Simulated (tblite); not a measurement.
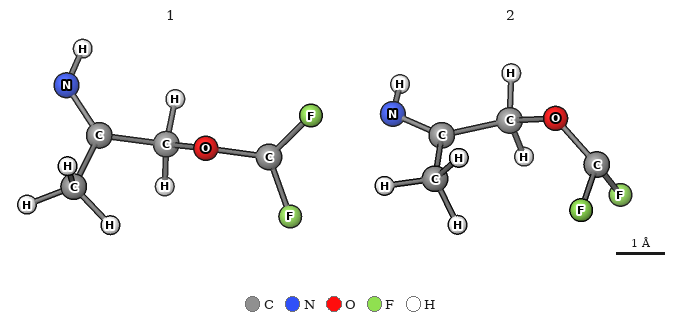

Two geometries of C4H6F2NO (multiplicity 2), drawn at one scale. One is the start of a relaxation, the other its converged end. Style: ball-and-stick. Shown at a tilt.

Theory: tblite 0.8.0, GFN2-xTB geometry optimisation, gas phase. 

> Which one is relaxed?

Structure 2 is the relaxed one. Over 116 geometry steps the energy falls by 60.9 kJ/mol. The largest move after the best rigid fit is that of an F atom, 2.56 Å. By element the largest moves are F 2.56 Å, H 1.08 Å, N 0.80 Å, O 0.66 Å, C 0.50 Å. Some distances before and after: C–O 1.398 → 1.452 Å, C–O 1.353 → 1.304 Å, C–H 1.131 → 1.089 Å, C–H 1.109 → 1.085 Å. Bond angles that change, for instance: F–C–F 117.2° → 107.5°, C–C–O 104.9° → 112.8°, C–N–H 123.4° → 117.0°. Among other motions, groups turn about C–O by about 125°, C–O by about 70°, C–C by about 55°.

Cost: the GFN2-xTB geometry optimisation behind this (14 atoms in its input) needed 0.47 s of wall time on one thread of Arm Neoverse V2, with a peak memory of 0.18 GiB. The host was shared, so the time is rough.
